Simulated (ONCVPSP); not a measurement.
## Pseudopotential generation, with input and output: As

Arsenic (As, Z = 33), core [Ne] 3s2, reference valence 3p6 3d10 4s2 4p3, valence charge 21. Level asked for: ONCV potential, PBEsol, scalar-relativistic, made with ONCVPSP 4.0.1.

## Input
```
# ATOM AND REFERENCE CONFIGURATION
# atsym  z   nc   nv     iexc    psfile
  As 33.00    4    4  -116133      upf
#
#   n    l    f
    1    0    2.00
    2    0    2.00
    2    1    6.00
    3    0    2.00
    3    1    6.00
    3    2   10.00
    4    0    2.00
    4    1    3.00
#
# PSEUDOPOTENTIAL AND OPTIMIZATION
# lmax
    3
#
#   l,   rc,      ep,       ncon, nbas, qcut
    0    1.70    0.00    3    6    3.70
    1    1.05    0.00    4    8   15.70
    2    0.60    0.00    4    8   17.90
    3    1.30    0.02    3    8    9.10
#
# LOCAL POTENTIAL
# lloc, lpopt,  rc(5),   dvloc0
    4    5    0.50    3.00
#
# VANDERBILT-KLEINMAN-BYLANDER PROJECTORs
# l, nproj, debl
    0    2    2.70
    1    3    3.40
    2    1    2.60
    3    2    0.50
#
# MODEL CORE CHARGE
# icmod, fcfact, rcfact
    3    2.75    1.30
#
# LOG DERIVATIVE ANALYSIS
# epsh1, epsh2, depsh
   -6.00    5.00    0.04
#
# OUTPUT GRID
# rlmax, drl
    6.00    0.01
#
# TEST CONFIGURATIONS
# ncnf
    4
# nvcnf
#   n    l    f
    4
    3    1    6.00
    3    2   10.00
    4    0    2.00
    4    1    2.00
#
    4
    3    1    6.00
    3    2   10.00
    4    0    2.00
    4    1    1.00
#
    4
    3    1    6.00
    3    2   10.00
    4    0    2.00
    4    1    0.00
#
    4
    3    1    6.00
    3    2    9.00
    4    0    2.00
    4    1    4.00
#
```

Hardware: 1 CPU thread, shared host.

Run as:
```bash
oncvpsp.x < As.dat > As.out
```

## Output (extracts)
```
ONCVPSP  (Optimized Norm-Conservinng Vanderbilt PSeudopotential)
scalar-relativistic version 4.0.1

#   n    l    f        energy (Ha)
    1    0    2.00    -4.3033646E+02
    2    0    2.00    -5.4593339E+01
    2    1    6.00    -4.7884185E+01
    3    0    2.00    -6.9789104E+00
    3    1    6.00    -4.9048089E+00
    3    2   10.00    -1.4935959E+00
    4    0    2.00    -5.3298506E-01
    4    1    3.00    -1.9096982E-01

Reference configufation results
  iterations    24
  all-electron total energy (Ha)   -2.25920662D+03

Begin loop to  construct optimized pseudo wave functions
and semi-local pseudopoentials for all angular momenta

   Wellstate for l =  0  n =  6
     eigenvalue =   2.1670
     asymptotic potential =   2.6670
     half-point radius =  3.6502

Calculating optimized projector #   1

 for l=   0

    Fraction of norm inside rc  0.415728
    Optimizing pswf for qcut=   3.69 a_B^-1,  ecut=   6.82 Ha
    Residual kinetic energy error=  4.04D-03 Ha

    Energy error per electron        Cutoff
         Ha          eV             Ha
         0.01000     0.27211        5.56
         0.00100     0.02721       16.81
         0.00010     0.00272       34.38
         0.00001     0.00027       71.36

Calculating optimized projector #   2

 for l=   0

    Fraction of norm inside rc  0.098621
    Optimizing pswf for qcut=   3.69 a_B^-1,  ecut=   6.82 Ha
    Residual kinetic energy error=  2.22D-02 Ha

    Energy error per electron        Cutoff
         Ha          eV             Ha
         0.01000     0.27211        7.66
         0.00100     0.02721       18.22
         0.00010     0.00272       35.85
         0.00001     0.00027       44.01

   Wellstate for l =  1  n =  6
     eigenvalue =   3.2090
     asymptotic potential =   3.7090
     half-point radius =  3.1537

Calculating optimized projector #   1

 for l=   1

    Fraction of norm inside rc  0.942843
    Optimizing pswf for qcut=  15.69 a_B^-1,  ecut= 123.07 Ha
    Residual kinetic energy error=  1.18D-08 Ha

    Energy error per electron        Cutoff
         Ha          eV             Ha
         0.01000     0.27211       55.28
         0.00100     0.02721       69.96
         0.00010     0.00272       83.40
         0.00001     0.00027       94.82

Calculating optimized projector #   2

 for l=   1

    Fraction of norm inside rc  0.034204
    Optimizing pswf for qcut=  15.69 a_B^-1,  ecut= 123.07 Ha
    Residual kinetic energy error=  6.19D-10 Ha

    Energy error per electron        Cutoff
         Ha          eV             Ha
         0.01000     0.27211       37.90
         0.00100     0.02721       53.93
         0.00010     0.00272       68.55
         0.00001     0.00027       81.58

Calculating optimized projector #   3

 for l=   1

    Fraction of norm inside rc  0.043480
    Optimizing pswf for qcut=  15.69 a_B^-1,  ecut= 123.07 Ha
    Residual kinetic energy error=  1.98D-09 Ha

    Energy error per electron        Cutoff
         Ha          eV             Ha
         0.01000     0.27211       40.56
         0.00100     0.02721       56.56
         0.00010     0.00272       70.58
         0.00001     0.00027       82.96

Calculating optimized projector #   1

 for l=   2

    Fraction of norm inside rc  0.492489
    Optimizing pswf for qcut=  17.91 a_B^-1,  ecut= 160.42 Ha
    Residual kinetic energy error=  9.91D-03 Ha

    Energy error per electron        Cutoff
         Ha          eV             Ha
         0.01000     0.27211      160.36
         0.00100     0.02721      573.40
         0.00010     0.00272      684.46
         0.00001     0.00027      942.68

   Wellstate for l =  3  n =  4
     eigenvalue =   0.0200
     asymptotic potential =   0.5200
     half-point radius =114.2107

   Wellstate for l =  3  n =  5
     eigenvalue =   0.5200
     asymptotic potential =   1.0200
     half-point radius = 10.5982

Calculating optimized projector #   1

 for l=   3

    Fraction of norm inside rc  0.000000
    Optimizing pswf for qcut=   9.08 a_B^-1,  ecut=  41.27 Ha
    Residual kinetic energy error=  2.28D-02 Ha
 ERROR pspot:  first pseudo wave function has node,          program will stop
 ERROR pspot: try changing psp parameters for this l
```

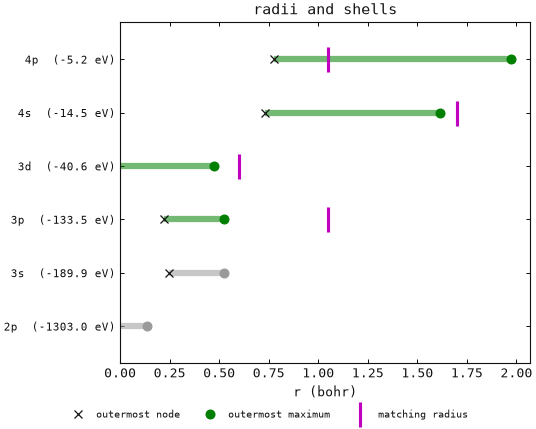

Outer shells of the all-electron reference atom: each bar runs from the outermost node (or the nucleus) to the outermost maximum of u(r); the tick is the radius chosen for the pseudo-wave. Shells without a tick have no pseudo-wave of their own. Levels, nodes and maxima are from ld1.x, scalar-relativistic.

- Radii against the shells: 3p: 1.05 bohr, outside the maximum; 3d: 0.60 bohr, outside the maximum; 4s: 1.70 bohr, outside the maximum; 4p: 1.05 bohr, between node and maximum.

## Outcome

| quantity | value |
| --- | --- |
| outcome | ended with an error |
| wall time | 1.6 s |

## What went wrong

The generator stopped with the message “ERROR pspot: first pseudo wave function has node, program will stop”. In words: the optimised pseudo-wave of the first projector has a node, so the radial equation cannot be inverted for a potential. It was at work on the f channel when it stopped.
